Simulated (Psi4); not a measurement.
Interaction calculation of BN2H3Se (part 1 of 2)

- system: BN2H3Se, SMILES B[SeH].N#N
- method: B97-3c/def2-mTZVP, RKS (Psi4 1.11)

The geometry comes from this level: GFN2-xTB.

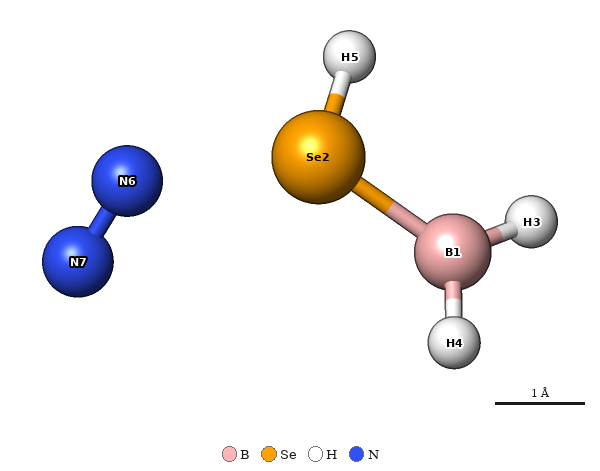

Fig. 1: The structure (ball-and-stick view, seen at an oblique angle; atoms are numbered from 1 in the order of the input). Bond lengths as drawn: B–H 1.17 Å, B–Se 1.87 Å, H–Se 1.45 Å and N–N 1.10 Å.

The input (job.py)
```python
import psi4

psi4.set_memory('1600 MB')
psi4.set_num_threads(1)
psi4.core.set_output_file('output.dat', False)

molecule = psi4.geometry("""
0 1
B      0.817640    -0.820600    -0.850140
Se     0.908240     0.196010     0.713510
H      0.683980    -0.310450    -1.891450
H      0.902850    -1.980860    -0.732990
H      0.774230     1.531010     0.173400
--
0 1
N     -2.508360     1.322190     1.657750
N     -3.298240     0.645440     2.018720
units angstrom
symmetry c1
no_reorient
no_com
""")

E = psi4.energy("b97-3c", bsse_type='nocp')
print(f'b97-3c energy: {E:.10f} Eh')
```

Run as:
```bash
python job.py
```

Output
```
Psi4 1.11 release

   => Loading Basis Set <=

    Name: DEF2-MTZVP
    Role: ORBITAL
    Keyword: BASIS

   => B973C: Empirical Dispersion <=

        s6 =       1.000000
        s8 =       1.500000
        a1 =       0.370000
        a2 =       4.100000
        s9 =       1.000000

         ---------------------------------------------------------
                                   SCF
                              RKS Reference
                        1 Threads,   1525 MiB Core
         ---------------------------------------------------------

  ==> Geometry <==

    Molecular point group: c1
    Full point group: C1

    Geometry (in Bohr), charge = 0, multiplicity = 1:

       Center              X                  Y                   Z               Mass
    ------------   -----------------  -----------------  -----------------  -----------------
         B            1.545115669219    -1.550709258551    -1.606531768297    11.009305360000
         SE           1.716324856186     0.370405217851     1.348338487775    79.916521800000
         H            1.292534875291    -0.586665475648    -3.574322479997     1.007825032230
         H            1.706139232370    -3.743282892874    -1.385150352699     1.007825032230
         H            1.463082658113     2.893189595337     0.327678510154     1.007825032230

  Running in c1 symmetry.

  Rotational constants: A =      0.49940  B =      0.14694  C =      0.11929 [cm^-1]
  Rotational constants: A =  14971.68028  B =   4405.18929  C =   3576.23158 [MHz]
  Nuclear repulsion =   80.413610168109784

  Charge       = 0
  Multiplicity = 1
  Electrons    = 42
  Nalpha       = 21
  Nbeta        = 21

  ==> Algorithm <==

  SCF Algorithm Type is DF.
  DIIS enabled.
  MOM disabled.
  Fractional occupation disabled.
  Guess Type is SAD.
  Energy threshold   = 1.00e-06
  Density threshold  = 1.00e-06
  Integral threshold = 1.00e-12

  ==> Primary Basis <==

  Basis Set: DEF2-MTZVP
    Blend: DEF2-MTZVP
    Number of shells: 32
    Number of basis functions: 64
    Number of Cartesian functions: 68
    Spherical Harmonics?: true
    Max angular momentum: 2

  ==> DFT Potential <==

   => LibXC <=

    Version 7.1.2

   => Composite Functional: B973C <=

    Deriv               =              1
    GGA                 =           TRUE
    Meta                =          FALSE

    Exchange Hybrid     =          FALSE
    MP2 Hybrid          =          FALSE

   => Exchange-Correlation Functionals <=

   => LibXC Density Thresholds  <==

    XC_GGA_XC_B97_3C:  1.00E-14

   => Molecular Quadrature <=

    Radial Scheme          =       TREUTLER
    Pruning Scheme         =           NONE
    Nuclear Scheme         =       TREUTLER

    Blocking Scheme        =         OCTREE
    BS radius alpha        =              1
    Pruning alpha          =              1
    Radial Points          =             75
    Spherical Points       =            302
    Total Points           =         108877
    Total Blocks           =            878
    Max Points             =            256
    Max Functions          =             64
    Weights Tolerance      =       1.00E-15

   => Loading Basis Set <=

    Name: (DEF2-MTZVP AUX)
    Role: JKFIT
    Keyword: DF_BASIS_SCF

  ==> Integral Setup <==

  DFHelper Memory: AOs need 0.014 GiB; user supplied 0.955 GiB.
  SCF_SUBTYPE=INCORE selected. In-core MEM_DF algorithm will be used.
  Using in-core AOs.

  ==> MemDFJK: Density-Fitted J/K Matrices <==

    J tasked:                   Yes
    K tasked:                    No
    wK tasked:                   No
    Memory [MiB]:               977
    Algorithm:                 Core
    Schwarz Cutoff:           1E-12
    Mask sparsity (%):       0.4395
    Fitting Condition:        1E-10

   => Auxiliary Basis Set <=

  Basis Set: (DEF2-MTZVP AUX)
    Blend: DEF2-UNIVERSAL-JKFIT
    Number of shells: 103
    Number of basis functions: 395
    Number of Cartesian functions: 520
    Spherical Harmonics?: true
    Max angular momentum: 5

  Cached 100.0% of DFT collocation blocks in 0.163 [GiB].

  Minimum eigenvalue in the overlap matrix is 9.4766052498E-03.
  Reciprocal condition number of the overlap matrix is 1.6613361653E-03.
    Using symmetric orthogonalization.

  ==> Pre-Iterations <==

  SCF Guess: Superposition of Atomic Densities via on-the-fly atomic UHF (no occupation information).

   -------------------------
    Irrep   Nso     Nmo
   -------------------------
     A         64      64
   -------------------------
    Total      64      64
   -------------------------

  ==> Iterations <==

                           Total Energy        Delta E     RMS |[F,P]|

   @DF-RKS iter SAD: -2426.41396113226119   -2.42641e+03   0.00000e+00
   @DF-RKS iter   1: -2428.16411145903066   -1.75015e+00   3.43378e-02 ADIIS/DIIS
   @DF-RKS iter   2: -2427.70441124696026    4.59700e-01   4.47937e-02 ADIIS/DIIS
   @DF-RKS iter   3: -2429.03888230923985   -1.33447e+00   2.16790e-03 ADIIS/DIIS
   @DF-RKS iter   4: -2429.02078090649638    1.81014e-02   3.05363e-03 ADIIS/DIIS
   @DF-RKS iter   5: -2429.04873003672628   -2.79491e-02   4.89510e-04 ADIIS/DIIS
   @DF-RKS iter   6: -2429.04945978800970   -7.29751e-04   5.54359e-05 DIIS
   @DF-RKS iter   7: -2429.04946850678198   -8.71877e-06   1.87433e-05 DIIS
   @DF-RKS iter   8: -2429.04946968796503   -1.18118e-06   3.56347e-06 DIIS
   @DF-RKS iter   9: -2429.04946972515836   -3.71933e-08   4.85532e-07 DIIS
  Energy and wave function converged.

  ==> Post-Iterations <==

   Electrons on quadrature grid:
      Ntotal   =   42.0000074499 ; deviation = 7.450e-06

    Orbital Energies [Eh]
    ---------------------

    Doubly Occupied:

       1A   -451.964346     2A    -57.527739     3A    -51.715011
       4A    -51.712850     5A    -51.712827     6A     -7.592213
       7A     -6.535556     8A     -5.589905     9A     -5.582775
      10A     -5.581522    11A     -2.030635    12A     -2.028888
      13A     -2.027306    14A     -2.022350    15A     -2.022116
      16A     -0.672688    17A     -0.457317    18A     -0.377472
      19A     -0.318467    20A     -0.282778    21A     -0.251465

    Virtual:

      22A     -0.078251    23A     -0.020616    24A      0.043119
      25A      0.062400    26A      0.095464    27A      0.111190
      28A      0.134661    29A      0.135888    30A      0.160290
      31A      0.204366    32A      0.233463    33A      0.233931
      34A      0.337775    35A      0.424551    36A      0.450922
      37A      0.462211    38A      0.481973    39A      0.550562
      40A      0.638682    41A      0.653146    42A      0.711350
      43A      0.738967    44A      0.887117    45A      0.896646
      46A      0.926368    47A      1.328248    48A      1.405083
      49A      1.413200    50A      1.475738    51A      1.589643
      52A      1.679597    53A      1.707933    54A      1.939478
      55A      2.216579    56A      2.416268    57A      2.447771
      58A      2.514250    59A      2.520242    60A      2.547453
      61A      2.589379    62A      2.733646    63A      6.281112
      64A     13.285647

    Final Occupation by Irrep:
              A
    DOCC [    21 ]
    NA   [    21 ]
    NB   [    21 ]

  @DF-RKS Final Energy: -2429.04946972515836

   => Energetics <=

    Nuclear Repulsion Energy =             80.4136101681097841
    One-Electron Energy =               -3539.4549019540604604
    Two-Electron Energy =                1123.2508054097461354
    DFT Exchange-Correlation Energy =     -93.2435479888349761
    Empirical Dispersion Energy =          -0.0154353601189070
    VV10 Nonlocal Energy =                  0.0000000000000000
    Total Energy =                      -2429.0494697251583602

Computation Completed

Properties will be evaluated at   0.000000,   0.000000,   0.000000 [a0]

Properties computed using the SCF density matrix

 Multipole Moments:

 ------------------------------------------------------------------------------------
     Multipole            Electronic (a.u.)      Nuclear  (a.u.)        Total (a.u.)
 ------------------------------------------------------------------------------------

 L = 1.  Multiply by 2.5417464519 to convert [e a0] to [Debye]
 Dipole X            :        -70.5643339           70.5423802           -0.0219536
 Dipole Y            :         -3.0824811            3.4034723            0.3209913
 Dipole Z            :        -33.2002446           33.1790554           -0.0211891
 Magnitude           :                                                    0.3224381

 ------------------------------------------------------------------------------------

	total time  =          2 seconds =       0.03 minutes

    Psi4 run time: 0:00:01.99

    -----------------------------------------------------------------------
                               Psi4 1.11 release

    h
    h
    h

    -----------------------------------------------------------------------

    Memory:     1.5 GiB
    Threads:    1
                ecpint, einsums, f̶o̶r̶t̶e̶, gauxc, gcp, g̶d̶m̶a̶, geometric, g̶p̶u̶_̶d̶f̶c̶c̶,
                i̶n̶t̶e̶g̶r̶a̶t̶o̶r̶x̶x̶, i̶p̶i̶, libefp, m̶d̶i̶, m̶p̶2̶d̶, m̶r̶c̶c̶, ooo,
                o̶p̶e̶n̶f̶e̶r̶m̶i̶o̶n̶p̶s̶i̶4̶, pcmsolver, p̶s̶i̶4̶f̶o̶c̶k̶c̶i̶, p̶s̶i̶x̶a̶s̶,
                p̶y̶e̶i̶n̶s̶u̶m̶s̶, r̶e̶s̶p̶, s̶i̶m̶i̶n̶t̶, s̶n̶s̶m̶p̶2̶,
                v̶2̶r̶d̶m̶_̶c̶a̶s̶s̶c̶f̶

  ==> Geometry <==

    Molecular point group: c1
    Full point group: C1

    Geometry (in Bohr), charge = 0, multiplicity = 1:

       Center              X                  Y                   Z               Mass
    ------------   -----------------  -----------------  -----------------  -----------------
         N           -4.740113424053     2.498576985819     3.132693484478    14.003074004430
         N           -6.232770296030     1.219704830416     3.814827923984    14.003074004430

  Running in c1 symmetry.

  Rotational constants: A =      3.02899  B =      0.04673  C =      0.04602 [cm^-1]
  Rotational constants: A =  90806.77210  B =   1400.97958  C =   1379.69348 [MHz]
  Nuclear repulsion =   23.551035984705141

  Charge       = 0
  Multiplicity = 1
  Electrons    = 14
  Nalpha       = 7
  Nbeta        = 7

  ==> Primary Basis <==

  Basis Set: DEF2-MTZVP
    Blend: DEF2-MTZVP
    Number of shells: 18
    Number of basis functions: 38
    Number of Cartesian functions: 40
    Spherical Harmonics?: true
    Max angular momentum: 2

   => Molecular Quadrature <=

    Radial Scheme          =       TREUTLER
    Pruning Scheme         =           NONE
    Nuclear Scheme         =       TREUTLER

    Blocking Scheme        =         OCTREE
    BS radius alpha        =              1
    Pruning alpha          =              1
    Radial Points          =             75
    Spherical Points       =            302
    Total Points           =          42988
    Total Blocks           =            394
    Max Points             =            255
    Max Functions          =             38
    Weights Tolerance      =       1.00E-15

  ==> Integral Setup <==

  DFHelper Memory: AOs need 0.002 GiB; user supplied 1.073 GiB.
  SCF_SUBTYPE=INCORE selected. In-core MEM_DF algorithm will be used.
  Using in-core AOs.

  ==> MemDFJK: Density-Fitted J/K Matrices <==

    J tasked:                   Yes
    K tasked:                    No
    wK tasked:                   No
    Memory [MiB]:              1098
    Algorithm:                 Core
    Schwarz Cutoff:           1E-12
    Mask sparsity (%):       0.1385
    Fitting Condition:        1E-10

   => Auxiliary Basis Set <=
```

Run time: the Psi4 run behind this (7 atoms in its input) took 7.8 s of wall time on one thread of Intel Xeon 6975P-C (Granite Rapids). The host was shared with other jobs.
